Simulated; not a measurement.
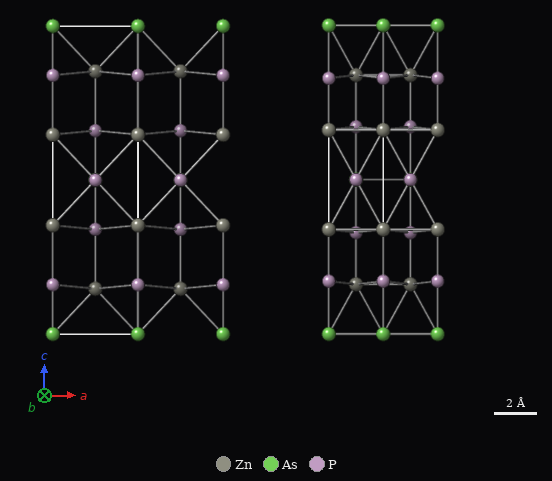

Two geometries of a crystal of Zn₂AsP₃ (built on the Sr2PdO3-71 type type), drawn at one scale. One is the start of a relaxation, the other its converged end. The picture is a ball-and-stick view of the conventional cell (2 times the calculation's cell), repeated 2 × 1 × 1 with one cell outlined, seen along the b axis. Lengths and directions refer to the drawn axes.

Level of theory: DFT, PBEsol, plane waves, PAW. Settings: plane-wave cutoff 420 eV; k-point mesh 8 × 8 × 8; occupations fermi dirac; smearing width 0.03 eV; no spin polarisation; cell and atoms relaxed; force threshold 0.01 eV/Å; at most 120 steps.

Which of the two is the end point?

The right one is the relaxed one. The largest moves relative to the cell, 0.21 Å, are those of Zn atoms. Largest moves by element: Zn 0.21 Å, P 0.17 Å. As stays in place. The volume changes by −31.4 %, with a 4.055 → 2.592 Å (−36.1 %), b 4.588 → 4.914 Å (+7.1 %), c 14.674 → 14.705 Å (+0.2 %). Among the contacts that change: As–As 4.055 → 2.592 Å, Zn–Zn 4.055 → 2.592 Å, P–P 4.055 → 2.592 Å, P–Zn 2.829 → 2.463 Å. The space group stays Immm (No. 71). Over 14 accepted moves (16 points after the start) the energy falls by 623 meV per atom. Largest force component: 0.55 eV/Å at the start, 0.00011 eV/Å at the end. Pressure: −7.48 GPa at the start and 0.00 GPa at the end. At 2 points the geometry stayed and the basis and grid were re-selected for the new cell (energy shift of 0.4 meV per atom at most each time). Cost: 3.1 min on 2 threads of AMD EPYC 7R13 Processor (Zen 3) (shared host), peak memory 0.8 GiB.
